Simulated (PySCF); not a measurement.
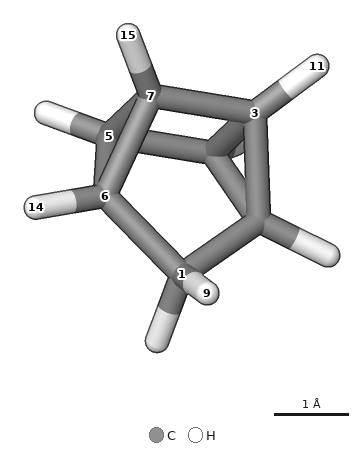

This is the input geometry for a relaxation of C7H8. A stick model, seen at a tilt.

The start comes from GFN2-xTB.

Computed with PBE0-D3(BJ)/def2-SVP geometry optimisation, gas phase in PySCF 2.14.0, density-fitted response routines.

```xyz
15

C    -1.0424   -1.0176   -0.1132
C     0.4535   -1.1488    0.0019
C     1.0250   -0.0323    0.8337
C     1.1439    0.0107   -0.6643
C     0.0761    1.1095   -0.7178
C    -1.1344    0.4852   -0.0777
C    -0.0431    1.0667    0.7803
H    -1.4235   -1.4342   -1.0468
H    -1.5643   -1.4834    0.7239
H     0.9209   -2.1211    0.0108
H     1.7789   -0.1442    1.5919
H     2.0066   -0.0631   -1.3014
H     0.0600    1.9420   -1.3978
H    -2.0916    0.9788   -0.1406
H    -0.1701    1.8596    1.4950
```

> Predict the outcome.

After 3 geometry steps the energy has fallen by 3.72 kJ/mol. Largest force component: 0.51 eV/Å at the start, 0.007 eV/Å at the end. The largest moves after the best rigid fit, 0.029 Å, are those of H12, H13 and H15. By element the largest moves are H 0.029 Å, C 0.007 Å. Some distances before and after: C4–H12 1.075 → 1.090 Å, C2–H10 1.079 → 1.092 Å, C1–H8 1.091 → 1.102 Å, C3–C7 1.533 → 1.541 Å. The run took roughly 50 core-seconds on a shared host.

History of the run:

```csv
step,"E − E(0), kJ/mol","largest force component, eV/Å"
0,0.00,0.5079
1,-3.67,0.0942
2,-3.72,0.0074
3,-3.72,0.0070
```

Final geometry:

```xyz
15

C    -1.0457   -1.0209   -0.1135
C     0.4529   -1.1555    0.0017
C     1.0268   -0.0358    0.8351
C     1.1457    0.0070   -0.6664
C     0.0725    1.1114   -0.7201
C    -1.1410    0.4847   -0.0782
C    -0.0466    1.0686    0.7815
H    -1.4330   -1.4432   -1.0552
H    -1.5747   -1.4937    0.7301
H     0.9467   -2.1299    0.0131
H     1.8019   -0.1609    1.5918
H     2.0309   -0.0787   -1.2976
H     0.0441    1.9660   -1.3969
H    -2.0997    1.0049   -0.1396
H    -0.1852    1.8839    1.4923
```
